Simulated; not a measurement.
Below: the electronic bands of Sn wire along [110], 23 atoms a period, H-terminated.

Method: DFT PBE, plane waves, PAW; bands of a perfect wire; PAW set soft_1. Settings: cutoff 420 eV, 1×1×17 k-mesh, Fermi-Dirac occupations, smearing width 0.05 eV, PAW set soft 1. The program's warnings: k point list ram cut and xc potential rough in thin density.

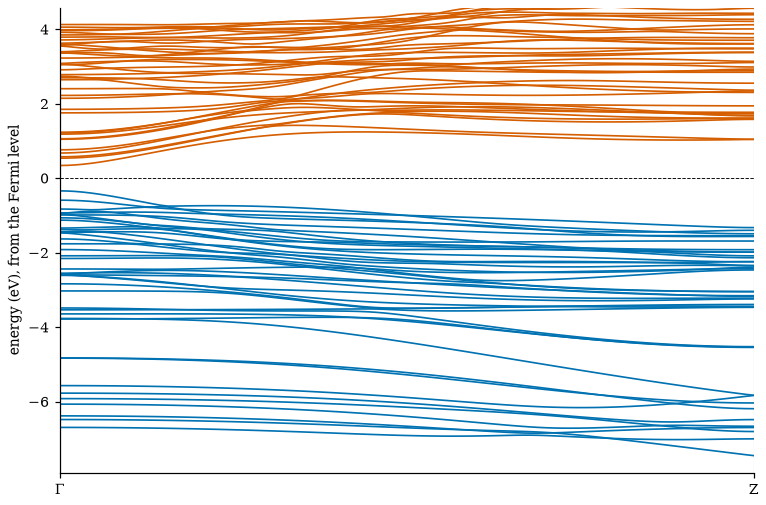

Electronic bands along the path; lines of filled and empty bands in two colours.

What does this show?

The path shows a direct gap of 0.68 eV (valence top at Γ, conduction bottom at Γ). The 338 valence electrons fill 169 bands exactly, which allows a gap.

Electronic bands along the path, in eV, zero at the Fermi level; v1 is the highest filled band, c1 the lowest empty one:

```csv
point,v4,v3,v2,v1,c1,c2,c3,c4
Γ,-0.93,-0.83,-0.59,-0.34,0.34,0.54,0.57,0.68
Z,-1.55,-1.49,-1.40,-1.33,1.04,1.04,1.58,1.61
```

Run time: 21 min on 4 threads of Arm Neoverse V2, shared host (SCF, bands and DOS, PBE, Sn23H16, 39 atoms, k-mesh 1×1×17, cutoff 420 eV).

[Logs are printed without paths, hosts, clocks, repeated set-up lines and the standing remarks that a program may print on its own settings, such as how far it seeks lower states.]

[Hosts, paths, dates, database ids (printed as entryN), source tags and the programs' standing remarks are cut or masked in the printed files.]
